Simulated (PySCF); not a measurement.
**Run report: ZrF2, frequency calculation**

ZrF2, computed with UKS-based PBE0, Zr def2-TZVP with ECP28, F def2-TZVP; non-relativistic Hamiltonian with a scalar-relativistic core potential; density fitting (PySCF 2.14.0).

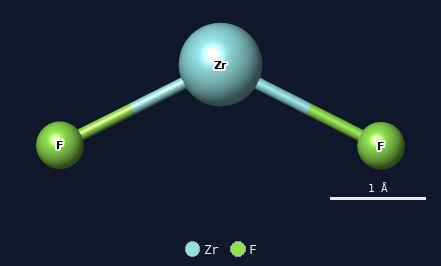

**Figure 1.** The input geometry (ball-and-stick view, seen on its broad side). Sticks mark near contacts. Bond lengths as drawn: F–Zr 1.89 Å.

**Key numbers**

- outcome: converged
- total energy: −246.710106 hartree
- ⟨S²⟩: 0.906
- HOMO: −5.47 eV
- LUMO: −2.36 eV
- zero-point energy: 0.003275 hartree
- dipole moment: 1.64 D
- wavenumbers, lowest and highest: 116 and 672 cm⁻¹
- hardware: 2 threads of Arm Neoverse V1, 24 GiB of memory available, shared host
- wall time: 50 s (CPU time 91 s)
- peak memory: 1.1 GiB

Checks after the run noted: the SCF density has lower symmetry than the nuclear frame; spin contamination. ⟨S²⟩ is 0.91 against 0.00 for a pure state: the solution is spin-contaminated.

**Input**
```python
from pyscf import gto, scf, dft
mol = gto.M(atom='''
Zr    -0.000000     0.000000    -0.266120
F      1.691212    -0.000000     0.587024
F     -1.691212     0.000000     0.587024''',
    basis={'Zr': 'def2-TZVP', 'F': 'def2-TZVP'},
    ecp={'Zr': 'def2-TZVP'},
    charge=0, spin=0)
mf = dft.UKS(mol, xc='PBE0')
mf.grids.atom_grid = (75, 302)
aux = {'Zr': 'def2-universal-JKFIT', 'F': 'def2-universal-JKFIT'}
mf = mf.density_fit(auxbasis=aux)
mf.conv_tol = 1e-09
mf.diis_space = 10
mf.max_cycle = 60
mf.verbose = 4
mf.kernel()
```

The script is an equivalent of the set-up of the self-consistent field. The run itself was carried out by a driver, which started from the orbitals of the step before it where there was one and computed the further properties.

Launched with:
```bash
OMP_NUM_THREADS=2 python axn.py task.json out
```

**Log**
```
init E= -246.710105716096
  alpha nocc = 15  HOMO = -0.201141336112702  LUMO = -0.0866697855182864
  beta  nocc = 15  HOMO = -0.201141142379068  LUMO = -0.0866697855182864
  HOMO = -0.201141142379  LUMO = -0.0866697855183  gap/eV = 3.11492
cycle= 1 E= -246.710105716098  delta_E= -2.27e-12  |g|= 2.26e-06  |ddm|= 4.83e-06
  alpha nocc = 15  HOMO = -0.201141399225317  LUMO = -0.0866700126112469
  beta  nocc = 15  HOMO = -0.20114121066462  LUMO = -0.0866700126112469
  HOMO = -0.201141210665  LUMO = -0.0866700126112  gap/eV = 3.11492
Extra cycle  E= -246.710105716096  delta_E= 2.05e-12  |g|= 4.21e-06  |ddm|= 3.91e-06
converged SCF energy = -246.710105716096  <S^2> = 0.90640891  2S+1 = 2.1507291
```

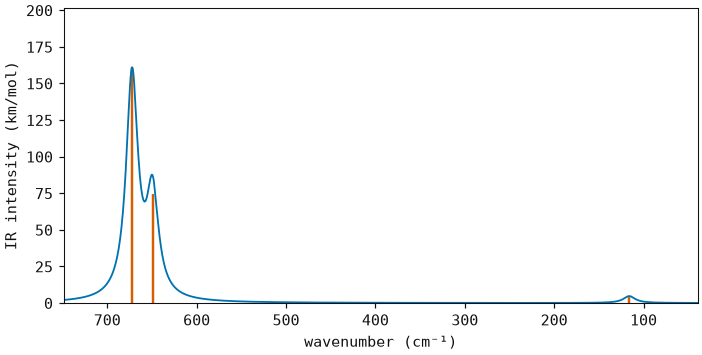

**Figure 2.** Harmonic infrared spectrum, unscaled: sticks (degenerate modes added up, dark ones marked on the axis) with a Lorentzian envelope of 16 cm⁻¹ full width, scaled to the tallest stick. 3 modes from 116 to 672 cm⁻¹, none imaginary. The strongest line is at 672 cm⁻¹ (161 km/mol). All modes, in cm⁻¹ (km/mol): 116 (5.0), 649 (74), 672 (161).

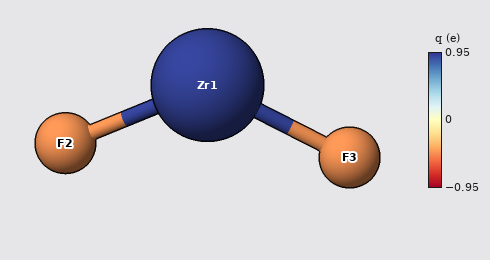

**Figure 3.** Mulliken charges, as the colour of each atom (ball-and-stick view, seen at a tilt; atoms are numbered from 1 in the order of the input). By element: Zr +0.90 and F −0.45 e.
